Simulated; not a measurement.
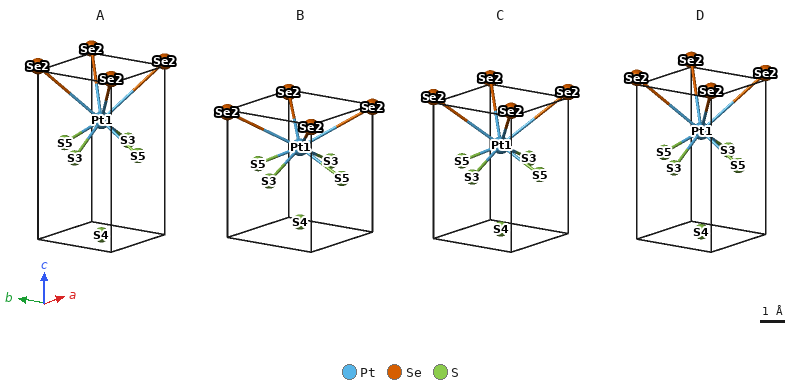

4 geometries from one relaxation of solid PtSeS₃ (a generated structure, set up in P4mm) (coarse preliminary run), in shuffled order. A ball-and-stick model of the cell of the calculation, seen from a free direction.

Computed with DFT PBE, scalar-relativistic, plane waves, PAW. Set-up: plane-wave cutoff 420 eV; k-point mesh 4 × 4 × 4; occupations gaussian; smearing width 0.1 eV; no spin polarisation; cell and atoms relaxed; force threshold 0.04 eV/Å; at most 70 steps.

**Order the frames from highest to lowest energy.**

B, C, D, A. They are steps 0, 2, 5, 13, at +1.750 eV per cell of the calculation, +0.516 eV per cell of the calculation, +87.1 meV per cell of the calculation relative to the last. S4 moves most relative to the cell: 0.65 Å along −c. By element the largest moves are S 0.65 Å, Se 0.32 Å, Pt 0.03 Å. The volume changes by +1.3 %, with a = b 4.452 → 3.893 Å (−12.6 %), c 5.629 → 7.458 Å (+32.5 %). Near-neighbour distances that change, for instance: Se2–S4 3.216 → 2.755 Å, S3–S5 3.148 → 2.753 Å, Pt1–Se2 3.564 → 3.716 Å, Pt1–S3 2.461 → 2.325 Å. Bond angles that change, for instance: S3–Pt1–S3 129.5° → 113.7°, Pt1–S5–Pt1 129.5° → 113.7°, S3–Pt1–S4 115.2° → 123.2°. The space group stays P4mm (No. 99). After 10 accepted moves (13 points after the start) the energy has fallen by 1.750 eV per cell of the calculation. Largest force component: 1.1 eV/Å at the start, 0.039 eV/Å at the end. The pressure goes from −7.28 to 0.17 GPa. The line search rejected the trial step at point 6 of the run, counted from 0. At 2 points the geometry stayed and the basis and grid were re-selected for the new cell (energy shift of 40.6 meV per cell of the calculation at most each time).

The PBE cell relaxation behind this (5 atoms in its input) took 93 s (wall time) on one thread of Arm Neoverse V1, with a peak memory of 0.37 GiB. Command: `dft run input.yaml --threads 1 --pin off --max-ram 2560MiB --backend cpu --events-out ev --progress --plain --runs-dir out`. The host was shared with other jobs. The program was a development build.
